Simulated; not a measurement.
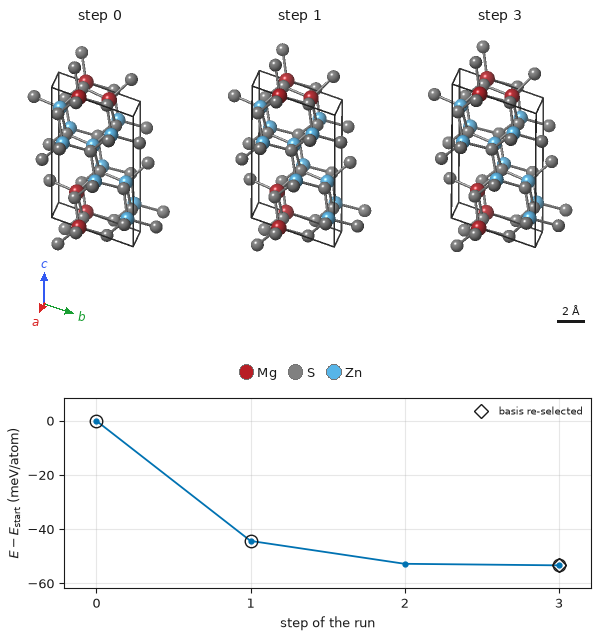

Frames of a relaxation of a crystal of Mg$_{3}$Zn$_{7}$S$_{10}$ (a generated structure, set up in P1) (coarse preliminary run), marked on the history of the run. The picture is a ball-and-stick view of the cell of the calculation, seen from a free direction.

Case: elements placed on the wurtzite lattice with like neighbours.

The calculation used DFT PBE, scalar-relativistic, plane waves, PAW.

The input:
```yaml
crystal:
  lattice:
    - [0.0, 0.0, 6.15598542]
    - [0.0, 6.58177746, 0.0]
    - [-9.4999775, -3.29088873, 0.0]
  atoms:
    - { symbol: Mg, position: [0.0019291005, 0.3355028135, 0.9995104837] }
    - { symbol: Mg, position: [0.5010335319, 0.2662630919, 0.1974222339] }
    - { symbol: Mg, position: [0.5025108422, 0.6637965081, 0.9957438128] }
    - { symbol: S, position: [0.3750477899, 0.7313431123, 0.7969585977] }
    - { symbol: S, position: [0.3786961377, 0.5349881632, 0.4019939069] }
    - { symbol: S, position: [0.3801872716, 0.1293062168, 0.6001092719] }
    - { symbol: S, position: [0.3758105674, 0.3316323778, 1.37182e-05] }
    - { symbol: S, position: [0.3821608158, 0.9245672717, 0.1965859182] }
    - { symbol: S, position: [0.8788137255, 0.4681459035, 0.6004215417] }
    - { symbol: S, position: [0.8761828693, 0.2717176004, 0.1981901476] }
    - { symbol: S, position: [0.8787800032, 0.873108338, 0.4036481052] }
    - { symbol: S, position: [0.8772479234, 0.0666656688, 0.7977374449] }
    - { symbol: S, position: [0.8842501596, 0.6682071516, 0.9990989163] }
    - { symbol: Zn, position: [0.0003995143, 0.7312062077, 0.7984673319] }
    - { symbol: Zn, position: [0.9998834311, 0.5334373453, 0.3969065602] }
    - { symbol: Zn, position: [0.0049148847, 0.1370396515, 0.6018476725] }
    - { symbol: Zn, position: [0.9986828336, 0.9278210739, 0.1973510534] }
    - { symbol: Zn, position: [0.4973608836, 0.4645090312, 0.5993707941] }
    - { symbol: Zn, position: [0.4979986835, 0.8677952618, 0.4057101998] }
    - { symbol: Zn, position: [0.498837763, 0.0612574582, 0.7989799152] }
  symmetry: { detect: false }
basis:
  ecutwfc: 420
kpoints:
  mp_grid: { grid: [2, 2, 1], shift: [0.5, 0.5, 0.0] }
hamiltonian:
  xc: pbe
scf:
  occupations: { method: gaussian, width: 0.1 }
  lower_state_search: "off"
output:
  forces: true
  stress: true
  eigenvalues: true
relax:
  adjacent_minimum: "off"
  f_tol: 0.04
  max_steps: 50
  cell: { stress_tol: 0.3 }
```

Command:
```bash
dft run input.yaml --threads 4 --pin off --max-ram 9216MiB --backend cpu --events-out ev --progress --plain --runs-dir out
```

> Describe the path.

The largest move relative to the cell is that of S10, 0.14 Å roughly along [2 −1 2]. Largest moves by element: S 0.14 Å, Zn 0.08 Å, Mg 0.07 Å. The volume changes by +9.4 %, with a 6.156 → 6.356 Å (+3.2 %), b 6.582 → 6.745 Å (+2.5 %), c 10.054 → 10.350 Å (+2.9 %), α 109.1° → 108.4°. Near-neighbour distances that change, for instance: Mg1–S13 2.308 → 2.466 Å, Mg1–S10 2.305 → 2.458 Å, Mg1–S7 2.302 → 2.455 Å, Mg3–S4 2.321 → 2.449 Å. Among the angles between lasting bonds that change: Mg2–S7–Zn20 109.5° → 114.9°, Zn14–S13–Zn17 111.9° → 115.9°, Zn17–S8–Zn19 107.6° → 111.6°. The space group stays P1 (No. 1). The energy falls by 53.3 meV per atom in 2 accepted moves (3 points after the start). The largest force component goes from 0.99 to 0.034 eV/Å. Pressure: 7.10 GPa at the start and −0.08 GPa at the end. The SCF was repeated once at an unchanged geometry on a basis and grid sized afresh for the cell, which shifted the energy by 0.6 meV per atom at most. The run took 20 s on 4 threads of Arm Neoverse V1, with other jobs on the host, peak memory 0.79 GiB. Energy changes below include the shifts from bases selected anew. From step 0 to 1: S atoms move most (0.08 Å), volume +5.5 %, energy −44.3 meV per atom. From step 1 to 3: S7 moves most (0.06 Å), volume +3.7 %, energy −9.0 meV per atom.

| step | E − E(0), meV/atom | largest force component, eV/Å | pressure, GPa | volume, Å³/atom | note |
| --- | --- | --- | --- | --- | --- |
| 0 | 0.00 | 0.9943 | 7.10 | 19.246 |  |
| 1 | -44.30 | 0.3527 | 2.44 | 20.310 |  |
| 2 | -52.74 | 0.0337 | -0.08 | 21.053 |  |
| 3 | -53.31 | 0.0341 | -0.08 | 21.053 | same geometry, new basis |
